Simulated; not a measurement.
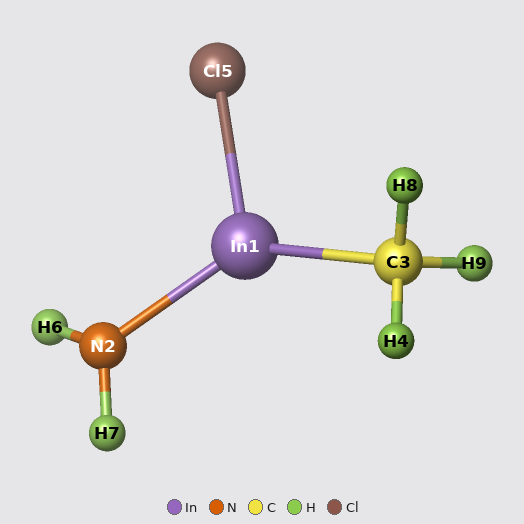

Numbered structure. Computed geometry: PBE0-D4/def2-TZVP optimisation.

Give the bond lengths.

```csv
bond,length (Å)
In1–N2,2.003
In1–C3,2.126
In1–Cl5,2.352
N2–H6,1.009
N2–H7,1.008
C3–H4,1.089
C3–H8,1.090
C3–H9,1.090
```

Cost: the PBE0-D4/def2-TZVP run behind this (9 atoms in its input) took 98 s of wall time on 4 threads of Arm Neoverse V2. The host was shared, so the time is rough. The program was a development build.
